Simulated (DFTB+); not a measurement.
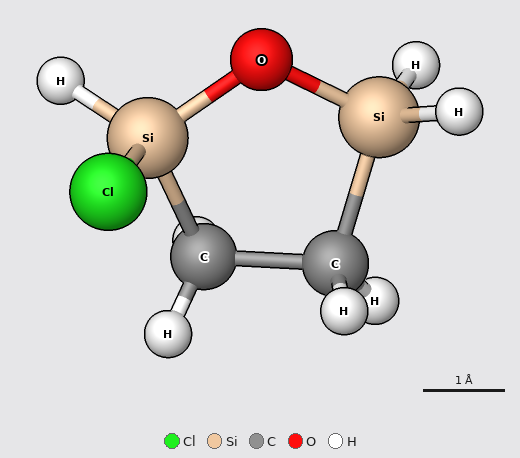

*The structure as given in the input (ball-and-stick view, seen at a tilt).*

Bond lengths as drawn: Cl–Si 2.03 Å, C–C 1.65 Å, C–H 1.03 to 1.13 Å, C–Si 1.90 to 1.92 Å, H–Si 1.46 to 1.48 Å and O–Si 1.71 to 1.72 Å.

## Geometry relaxation of C2H7ClOSi2 (part 1 of 3)

The run: geometry relaxation of C2H7ClOSi2, SMILES Cl[SiH]1CC[SiH2]O1. Method and program: GFN2-xTB, R-SCC, dispersion built in (DFTB+ 25.1).

The geometry: force field.

## Input (dftb_in.hsd)
```
# GFN2-XTB geometry optimisation
Geometry = xyzFormat {
  <<< "geo.xyz"
}
Driver = GeometryOptimisation {
  Optimiser = Rational {}
  MaxSteps = 100
  Convergence {
    GradElem = 0.001
  }
  AppendGeometries = Yes
}
Hamiltonian = xTB {
  Method = "GFN2-xTB"
}
Analysis {
  PrintForces = Yes
}
Options {
  WriteResultsTag = Yes
}
InputVersion = 25.1
```

## File geo.xyz
```
13

Cl    -2.671100    -0.072600     1.379200
Si    -1.609700     0.190100    -0.330300
C     -0.270600    -1.157200    -0.406600
C      1.079100    -0.603600     0.367800
Si     1.019700     1.309100     0.159500
O     -0.645300     1.595700    -0.103200
H     -2.422600     0.268100    -1.542300
H      0.058200    -1.301100    -1.453100
H     -0.575200    -2.093400     0.067600
H      1.936000    -1.058300     0.026500
H      0.899800    -0.833100     1.462500
H      1.802100     1.708400    -1.015800
H      1.420200     2.013100     1.403100
```

Run on 1 thread of Intel Xeon @ 2.50GHz (Skylake/Cascade Lake), 32 GiB of memory available, shared host.

Run as:
```bash
dftb+ > dftb.out
```

## The program's output
```
|  DFTB+ development version (commit: a23bfb2)

Reading input file 'dftb_in.hsd'
Parser version: 14

--------------------------------------------------------------------------------

Processed input in HSD format written to 'dftb_pin.hsd'

Starting initialization...
--------------------------------------------------------------------------------
OpenMP threads:              1
Chosen random seed:          1588619235
Current stacksize:           unlimited
Mode:                        Geometry optimisation relaxation
Self consistent charges:     Yes
SCC-tolerance:                 0.100000E-04
Max. scc iterations:                    100
Shell resolved Hubbard:      Yes
Spin polarisation:           No
Nr. of up electrons:            18.000000
Nr. of down electrons:          18.000000
Periodic boundaries:         No
Electronic solver:           Relatively robust
Mixer:                       Broyden mixer
Mixing parameter:                  0.200000
Nr. of chrg. vec. in memory:            100
Max. SCC-cycles:                        100
Max. nr. of geometry steps:             100
tblite library version:      0.3.0
-> parametrization:          GFN2-xTB
-> repulsion:                Yes
-> dispersion:               Yes
-> halogen bonding:          No
-> electrostatics:           Yes
   -> isotropic:             Yes
   -> anisotropic:           Yes
   -> third-order:           Yes
Electronic temperature:              0.950045E-03 H      0.258520E-01 eV
Initial charges:             Set automatically (system chrg:   0.000E+00)
Included shells:            Cl:  s, p, d
                            Si:  s, p, d
                             C:  s, p
                             O:  s, p
                             H:  s
Extra options:
                             Mulliken analysis
                             Force calculation
Force type                   original

--------------------------------------------------------------------------------

***  Geometry step: 0

 iSCC Total electronic   Diff electronic      SCC error
    1   -0.19718173E+02    0.00000000E+00    0.15314471E+01
    2   -0.20077592E+02   -0.19718173E+02    0.10382002E+01
    3   -0.20155078E+02   -0.35941834E+00    0.40040678E+00
    4   -0.20178863E+02   -0.77486853E-01    0.34449181E+00
    5   -0.20141901E+02   -0.23784168E-01    0.37142105E+00
    6   -0.20168716E+02    0.36961548E-01    0.21857973E+00
    7   -0.20177498E+02   -0.26814515E-01    0.79142277E-01
    8   -0.20178431E+02   -0.87823928E-02    0.18393260E-01
    9   -0.20178827E+02   -0.93266774E-03    0.12987247E-01
   10   -0.20179184E+02   -0.39591260E-03    0.13637062E-01
   11   -0.20179350E+02   -0.35727853E-03    0.73407710E-02
   12   -0.20179469E+02   -0.16623893E-03    0.78354532E-02
   13   -0.20179453E+02   -0.11845356E-03    0.73503892E-02
   14   -0.20179391E+02    0.15425339E-04    0.28590191E-02
   15   -0.20179383E+02    0.62342536E-04    0.28413519E-02
   16   -0.20179409E+02    0.78354624E-05    0.13367567E-02
   17   -0.20179408E+02   -0.25780023E-04    0.91251574E-03
   18   -0.20179407E+02    0.47878612E-06    0.19055793E-03
   19   -0.20179404E+02    0.83276526E-06    0.49704484E-04
   20   -0.20179404E+02    0.29707692E-05    0.49061988E-04
   21   -0.20179404E+02    0.41976599E-06    0.19798000E-04
   22   -0.20179404E+02    0.12833569E-06    0.12857996E-04
   23   -0.20179404E+02   -0.19944782E-07    0.18676040E-05

Total Energy:                      -20.0474926918 H         -545.5200 eV
Extrapolated to 0K:                -20.0474926918 H         -545.5200 eV
Total Mermin free energy:          -20.0474926918 H         -545.5200 eV
Force related energy:              -20.0474926918 H         -545.5200 eV

total energy  -2.0047493E+01 H       energy change -2.0047493E+01 H
gradient norm  1.1881188E-01 H/a0    max. gradient  8.0863404E-02 H/a0
step length    0.0000000E+00 a0      max. step      0.0000000E+00 a0

--------------------------------------------------------------------------------

***  Geometry step: 1

 iSCC Total electronic   Diff electronic      SCC error
    1   -0.20184880E+02    0.00000000E+00    0.35249895E-01
    2   -0.20184961E+02   -0.54758492E-02    0.30349834E-01
    3   -0.20185112E+02   -0.81717902E-04    0.19534265E-01
    4   -0.20185371E+02   -0.15089964E-03    0.42565538E-02
    5   -0.20185375E+02   -0.25840879E-03    0.31783286E-02
    6   -0.20185372E+02   -0.41932274E-05    0.11927886E-02
    7   -0.20185366E+02    0.33200347E-05    0.81052739E-03
    8   -0.20185361E+02    0.55941863E-05    0.63611688E-03
    9   -0.20185360E+02    0.47823721E-05    0.46877961E-03
   10   -0.20185361E+02    0.13460912E-05    0.27589235E-03
   11   -0.20185361E+02   -0.66279643E-06    0.12093215E-03
   12   -0.20185361E+02   -0.62555178E-06    0.85659528E-04
   13   -0.20185362E+02   -0.17039122E-06    0.33343852E-04
   14   -0.20185362E+02   -0.25752454E-06    0.26272483E-04
   15   -0.20185362E+02   -0.17391697E-06    0.14314293E-04
   16   -0.20185362E+02   -0.45437817E-06    0.36767499E-05

Total Energy:                      -20.0569685300 H         -545.7779 eV
Extrapolated to 0K:                -20.0569685300 H         -545.7779 eV
Total Mermin free energy:          -20.0569685300 H         -545.7779 eV
Force related energy:              -20.0569685300 H         -545.7779 eV

total energy  -2.0056969E+01 H       energy change -9.4758382E-03 H
gradient norm  5.6270861E-02 H/a0    max. gradient  2.6577354E-02 H/a0
step length    1.1718044E-01 a0      max. step      7.9753048E-02 a0

--------------------------------------------------------------------------------

***  Geometry step: 2

 iSCC Total electronic   Diff electronic      SCC error
    1   -0.20193743E+02    0.00000000E+00    0.30534431E-01
    2   -0.20193905E+02   -0.83806511E-02    0.25795848E-01
    3   -0.20194124E+02   -0.16184151E-03    0.22880624E-01
    4   -0.20194651E+02   -0.21911463E-03    0.54769966E-02
    5   -0.20194677E+02   -0.52683932E-03    0.31417268E-02
    6   -0.20194668E+02   -0.26292428E-04    0.13347719E-02
    7   -0.20194667E+02    0.92410013E-05    0.98996924E-03
    8   -0.20194663E+02    0.12566856E-05    0.79486099E-03
    9   -0.20194658E+02    0.41006513E-05    0.56729914E-03
   10   -0.20194661E+02    0.46405308E-05    0.24116492E-03
   11   -0.20194662E+02   -0.31896899E-05    0.14329274E-03
   12   -0.20194662E+02   -0.59029098E-06    0.47649240E-04
   13   -0.20194663E+02   -0.47763629E-06    0.34929730E-04
   14   -0.20194663E+02   -0.25643999E-06    0.26293657E-04
   15   -0.20194663E+02   -0.37912038E-06    0.14364961E-04
   16   -0.20194664E+02   -0.49183353E-06    0.35199379E-05

Total Energy:                      -20.0608633550 H         -545.8839 eV
Extrapolated to 0K:                -20.0608633550 H         -545.8839 eV
Total Mermin free energy:          -20.0608633550 H         -545.8839 eV
Force related energy:              -20.0608633550 H         -545.8839 eV

total energy  -2.0060863E+01 H       energy change -3.8948250E-03 H
gradient norm  3.1072764E-02 H/a0    max. gradient  1.3859964E-02 H/a0
step length    1.0942537E-01 a0      max. step      5.6956906E-02 a0

--------------------------------------------------------------------------------

***  Geometry step: 3

 iSCC Total electronic   Diff electronic      SCC error
    1   -0.20201395E+02    0.00000000E+00    0.13299616E-01
    2   -0.20201502E+02   -0.67317393E-02    0.11870931E-01
    3   -0.20201638E+02   -0.10705250E-03    0.12782703E-01
    4   -0.20202006E+02   -0.13579382E-03    0.47170874E-02
    5   -0.20202062E+02   -0.36743317E-03    0.13693390E-02
    6   -0.20202053E+02   -0.56756784E-04    0.11014784E-02
    7   -0.20202054E+02    0.95333960E-05    0.71963468E-03
    8   -0.20202054E+02   -0.15585602E-05    0.60137089E-03
    9   -0.20202052E+02    0.21745552E-06    0.40038910E-03
   10   -0.20202053E+02    0.18681072E-05    0.24436651E-03
   11   -0.20202057E+02   -0.10246071E-05    0.54202695E-04
   12   -0.20202058E+02   -0.39619643E-05    0.31951601E-04
   13   -0.20202058E+02   -0.30710174E-06    0.22954366E-04
   14   -0.20202058E+02   -0.24299710E-06    0.19764013E-04
   15   -0.20202058E+02   -0.12229575E-06    0.56506605E-05

Total Energy:                      -20.0619998860 H         -545.9148 eV
Extrapolated to 0K:                -20.0619998860 H         -545.9148 eV
Total Mermin free energy:          -20.0619998860 H         -545.9148 eV
Force related energy:              -20.0619998860 H         -545.9148 eV

total energy  -2.0062000E+01 H       energy change -1.1365309E-03 H
gradient norm  2.6980264E-02 H/a0    max. gradient  1.2124253E-02 H/a0
step length    6.1082318E-02 a0      max. step      2.9889072E-02 a0

--------------------------------------------------------------------------------

***  Geometry step: 4

 iSCC Total electronic   Diff electronic      SCC error
    1   -0.20210837E+02    0.00000000E+00    0.15557388E-01
    2   -0.20210973E+02   -0.87783263E-02    0.12778163E-01
    3   -0.20211195E+02   -0.13657063E-03    0.10945842E-01
    4   -0.20211605E+02   -0.22206507E-03    0.36032087E-02
    5   -0.20211642E+02   -0.41020326E-03    0.14526221E-02
    6   -0.20211616E+02   -0.36283904E-04    0.12331741E-02
    7   -0.20211613E+02    0.25672172E-04    0.89888608E-03
    8   -0.20211614E+02    0.31663952E-05    0.70487871E-03
    9   -0.20211616E+02   -0.15024598E-05    0.44494374E-03
   10   -0.20211620E+02   -0.17289512E-05    0.20653080E-03
   11   -0.20211626E+02   -0.36311302E-05    0.49304622E-04
   12   -0.20211626E+02   -0.64161466E-05    0.18222030E-04
   13   -0.20211626E+02   -0.11345218E-06    0.88056644E-05

Total Energy:                      -20.0630222702 H         -545.9426 eV
Extrapolated to 0K:                -20.0630222702 H         -545.9426 eV
Total Mermin free energy:          -20.0630222702 H         -545.9426 eV
Force related energy:              -20.0630222702 H         -545.9426 eV

total energy  -2.0063022E+01 H       energy change -1.0223842E-03 H
gradient norm  2.0534779E-02 H/a0    max. gradient  8.6400658E-03 H/a0
step length    7.1770322E-02 a0      max. step      2.9087998E-02 a0

--------------------------------------------------------------------------------

***  Geometry step: 5

 iSCC Total electronic   Diff electronic      SCC error
    1   -0.20217847E+02    0.00000000E+00    0.14997683E-01
    2   -0.20217952E+02   -0.62202446E-02    0.12272201E-01
    3   -0.20218241E+02   -0.10572399E-03    0.50290184E-02
    4   -0.20218379E+02   -0.28829203E-03    0.19934568E-02
    5   -0.20218398E+02   -0.13884167E-03    0.14429251E-02
    6   -0.20218388E+02   -0.18213769E-04    0.89617012E-03
    7   -0.20218382E+02    0.99107578E-05    0.66664700E-03
    8   -0.20218385E+02    0.52328719E-05    0.55493055E-03
    9   -0.20218390E+02   -0.22756454E-05    0.35162564E-03
   10   -0.20218395E+02   -0.56814490E-05    0.18796178E-03
   11   -0.20218400E+02   -0.45530491E-05    0.52200810E-04
   12   -0.20218400E+02   -0.52995341E-05    0.20072463E-04
   13   -0.20218400E+02    0.29601728E-06    0.17208883E-04
   14   -0.20218400E+02    0.91552671E-07    0.83619667E-05

Total Energy:                      -20.0635786898 H         -545.9578 eV
Extrapolated to 0K:                -20.0635786898 H         -545.9578 eV
Total Mermin free energy:          -20.0635786898 H         -545.9578 eV
Force related energy:              -20.0635786898 H         -545.9578 eV

total energy  -2.0063579E+01 H       energy change -5.5641966E-04 H
gradient norm  1.4277959E-02 H/a0    max. gradient  5.2570311E-03 H/a0
step length    5.9059540E-02 a0      max. step      2.0744884E-02 a0

--------------------------------------------------------------------------------

***  Geometry step: 6

 iSCC Total electronic   Diff electronic      SCC error
    1   -0.20220159E+02    0.00000000E+00    0.10523828E-01
    2   -0.20220206E+02   -0.17592546E-02    0.92454666E-02
    3   -0.20220325E+02   -0.47185197E-04    0.45340646E-02
    4   -0.20220347E+02   -0.11858770E-03    0.10148277E-02
    5   -0.20220350E+02   -0.21884706E-04    0.76151022E-03
    6   -0.20220351E+02   -0.37315260E-05    0.50671316E-03
    7   -0.20220352E+02   -0.49667079E-06    0.33807659E-03
    8   -0.20220355E+02   -0.14132741E-05    0.25551421E-03
    9   -0.20220358E+02   -0.24390079E-05    0.16352558E-03
   10   -0.20220361E+02   -0.35918681E-05    0.74024634E-04
   11   -0.20220363E+02   -0.30933164E-05    0.28660668E-04
   12   -0.20220363E+02   -0.12480938E-05    0.18288806E-04
   13   -0.20220363E+02    0.50893785E-07    0.14120232E-04
   14   -0.20220363E+02   -0.63300334E-08    0.10658366E-04
   15   -0.20220363E+02   -0.15011903E-07    0.34977019E-05

Total Energy:                      -20.0638214600 H         -545.9644 eV
Extrapolated to 0K:                -20.0638214600 H         -545.9644 eV
Total Mermin free energy:          -20.0638214600 H         -545.9644 eV
Force related energy:              -20.0638214600 H         -545.9644 eV

total energy  -2.0063821E+01 H       energy change -2.4277014E-04 H
gradient norm  1.2101391E-02 H/a0    max. gradient  4.0540554E-03 H/a0
step length    3.2782611E-02 a0      max. step      1.1376034E-02 a0
```

The DFTB+ run behind this (13 atoms in its input) took 1.3 s of wall time on one thread of Intel Xeon Platinum 8259CL (Skylake/Cascade Lake). The machine was shared with other jobs.
